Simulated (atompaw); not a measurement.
Sr, PAW, made with atompaw 4.2.0.5 (LDA (PW92), scalar-relativistic). Core [Ar] 3d10 4s2, reference 4p6 4d0 5s1 5p0 (charge +1). Waves: 5s (bound): rc 2.95 bohr; 5s channel at 2.2 Ry: rc 2.95 bohr; 4p (bound): rc 2.40 bohr; 5p (bound, empty): rc 2.95 bohr; 4d (bound, empty): rc 2.05 bohr; 4d channel at 0.35 Ry: rc 2.95 bohr. Local part: bessel scheme, radius 2.30 bohr. Core correction: smooth core density matched at 2.68 bohr. Augmentation charge: sinc compensation charge, radius 2.50 bohr; PAW radius 2.95 bohr; waves and projectors: custom polynom2 7 10 vanderbiltortho.

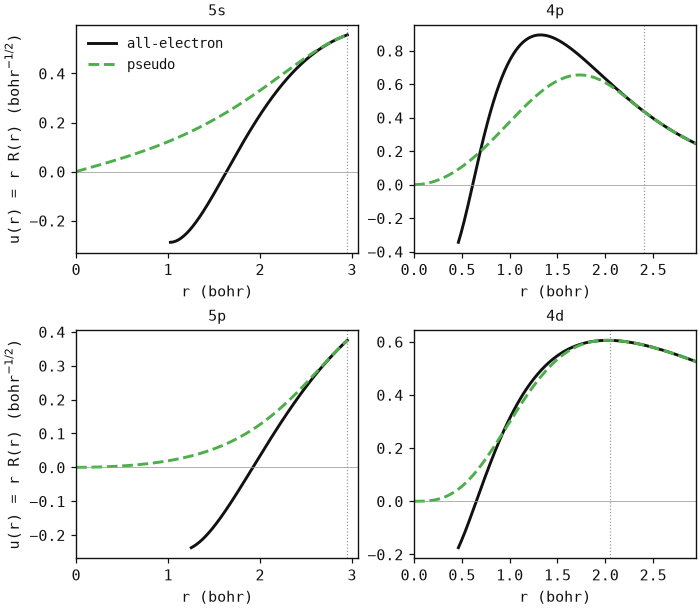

Partial waves u(r) = r R(r), all-electron (solid) and pseudo (dashed). Dotted lines mark the matching radii. The all-electron curves start outside the innermost oscillations, which aren't drawn.

Pseudo-waves: 5s has no node; 4p has no node; 5p has no node; 4d has no node.

* Cutoffs needed: 18 Ry and 45 Ry (the cutoffs, on a coarse ladder, from which the occupation-weighted sum of valence levels, in a spherical-Bessel basis at the reference potential, stays within 10 and 1 mRy of its value at 400 Ry)
* Ghost test: no ghost state below the valence levels in the s, p, d, f channels (spherical-Bessel basis up to 400 Ry, 20 bohr box)
* Lowest eigenvalue of the overlap operator: 0.32 (d channel)
* Overlap eigenvalues printed by atompaw (projector basis): 0.0142, 0.185, 1.24, 27.1, 721, 7.25e+05
* Share of each valence orbital outside the PAW sphere: 5s 75 %, 4p 2 %, 5p 90 %, 4d 37 %

Time and hardware: the atompaw run behind this took 3.5 s of wall time on one thread (processor not recorded).
